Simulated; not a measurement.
# Electron bands of MoTeS

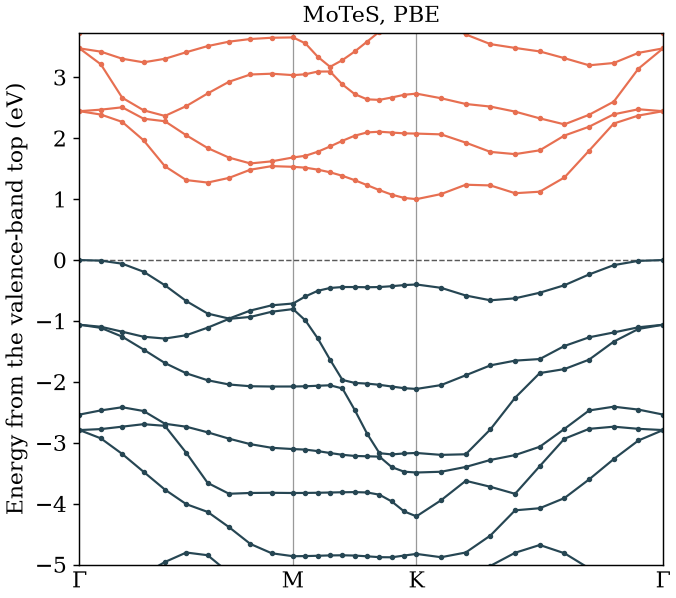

A single layer of MoTeS with a hexagonal cell, 3.4 Å from its lowest to its highest nuclei, a = 3.367 Å in the plane. The plot shows bands taken from a PBE calculation by the program (a plane-wave cutoff of 420 eV and 6 × 6 × 1 k-points). Dots are the computed points. Zero is the top of the valence band.

On the lines shown, the highest filled state is at Γ, the lowest empty one at K. The gap between them is 1.00 eV and indirect; the smallest vertical gap is 1.40 eV, at K. PBE as a rule gives too small a gap, so the measured one is probably larger. Spin–orbit coupling is left out.

Measured cost: 10 s on 1 × NVIDIA H100 80GB HBM3 (shared by up to 6 runs) with 3 threads of AMD EPYC 7R13 (Zen 3), shared host (SCF and bands, PBE, TeMoS, 3 atoms, k-mesh 6×6×1, cutoff 420 eV).
